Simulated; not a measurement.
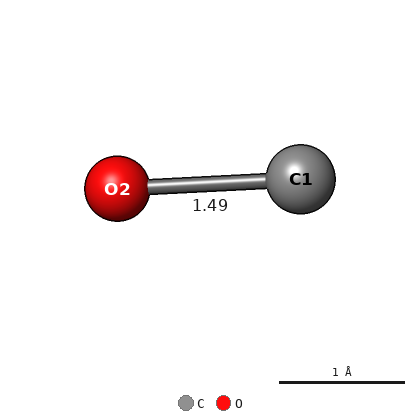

The species is neutral and a spin singlet. Geometry: a fixed input geometry, not necessarily a minimum. Basis: 6-31G. Computed at fixed atoms with the program. R, U and RO name restricted, unrestricted and restricted open-shell orbitals; core potentials come with def2 and Stuttgart sets past Kr, some runs use density fitting (about 1 meV), and each entry rests on the lowest determinant that the runs found.

```xyz
2
charge 0, multiplicity 1
C     0.0000    0.0000   -0.7445
O     0.0000    0.0000    0.7445
```

Give total energies (hartree) and correlation energies for R-BCCD(T) (2 frozen); R-CCSD(T) (2 frozen); U-BCCD(T) (2 frozen).

```
              method  energy (Eh)  correlation (mEh)
R-CCSD(T) (2 frozen)    -112.7958             -278.7
U-BCCD(T) (2 frozen)    -112.7974                  –
R-BCCD(T) (2 frozen)    -112.7974                  –
```
